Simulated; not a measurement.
# Run report: CH3FOSi, single-point calculation

CH3FOSi, SMILES F[SiH]1CO1, set up with RKS M06-2X/6-31G*.

The geometry was changed on purpose from one at this level: PBE0-D4/def2-TZVP.

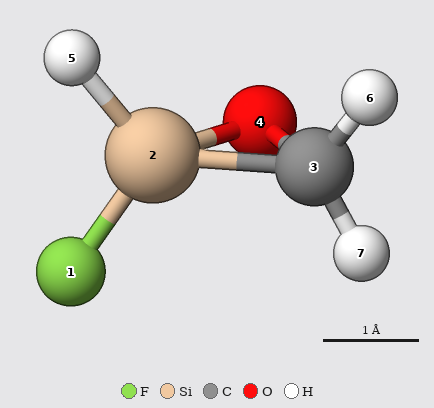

*The structure as given in the input (ball-and-stick view, seen at a tilt; atoms are numbered from 1 in the order of the input).*

Input
```yaml
crystal:
  periodic: [false, false, false]
  atoms:
    - {symbol: F, position_ang: [-2.021146, -0.021068, 0.287563]}
    - {symbol: Si, position_ang: [-0.674755, 0.112702, -0.406925]}
    - {symbol: C, position_ang: [0.803907, 0.018569, 0.462689]}
    - {symbol: O, position_ang: [0.323298, -1.094951, -0.321737]}
    - {symbol: H, position_ang: [-0.900717, 0.729602, -1.655185]}
    - {symbol: H, position_ang: [1.711014, 0.392224, 0.106323]}
    - {symbol: H, position_ang: [0.817150, -0.202261, 1.483305]}
basis:
  gaussian: {orbitals: "6-31G*"}
hamiltonian: {xc: {name: M06-2X}}
scf: {lower_state_search: light}
output: {forces: true}
```

Launch command:
```bash
dft run in.yaml --threads 2 --pin off --events-out ev --progress --plain --max-ram 4352MiB
```

Log
```
Error: YAML parse error: error: line 13 column 19: hamiltonian.xc: no functional is named "M06-2X"; the names, which are not case-sensitive, are SVWN5, SPW92, PBE, PBE0, PBEsol, revPBE, revPBE0, RPBE, rPW86-PBE, HSE06, wPBEh, LC-wPBE, HISS, HF, BLYP, B3LYP, B3LYP5, BHLYP, CAM-B3LYP, r2SCAN, r2SCANh, r2SCAN0, r2SCAN50, B97, wB97, wB97X, wB97X-V, B97M-V, wB97M-V, B2PLYP, B2GP-PLYP, PBE0-DH, PBE-QIDH
  --> <input>:13:19
   |
11 | basis:
12 |   gaussian: {orbitals: "6-31G*"}
13 | hamiltonian: {xc: {name: M06-2X}}
   |                   ^ hamiltonian.xc: no functional is named "M06-2X"; the names, which are not case-sensitive, are SVWN5, SPW92, PBE, PBE0, PBEsol, revPBE, revPBE0, RPBE, rPW86-PBE, HSE06, wPBEh, LC-wPBE, HISS, HF, BLYP, B3LYP, B3LYP5, BHLYP, CAM-B3LYP, r2SCAN, r2SCANh, r2SCAN0, r2SCAN50, B97, wB97, wB97X, wB97X-V, B97M-V, wB97M-V, B2PLYP, B2GP-PLYP, PBE0-DH, PBE-QIDH
14 | scf: {lower_state_search: light}
15 | output: {forces: true}
   |
```

Outcome

| quantity | value |
| --- | --- |
| outcome | refused by the program |
| hardware | 2 threads of Arm Neoverse V2, 23 GiB of memory available, shared host |

Diagnosis

The input was spoiled on purpose: method. The program refused the input: “YAML parse error: error: line 13 column 19: hamiltonian.xc: no functional is named "M06-2X" …”

Timing: the run behind this (7 atoms in its input) lasted 0.05 s of wall time on 2 threads of Arm Neoverse V2. The machine was shared, and the program was a development build.
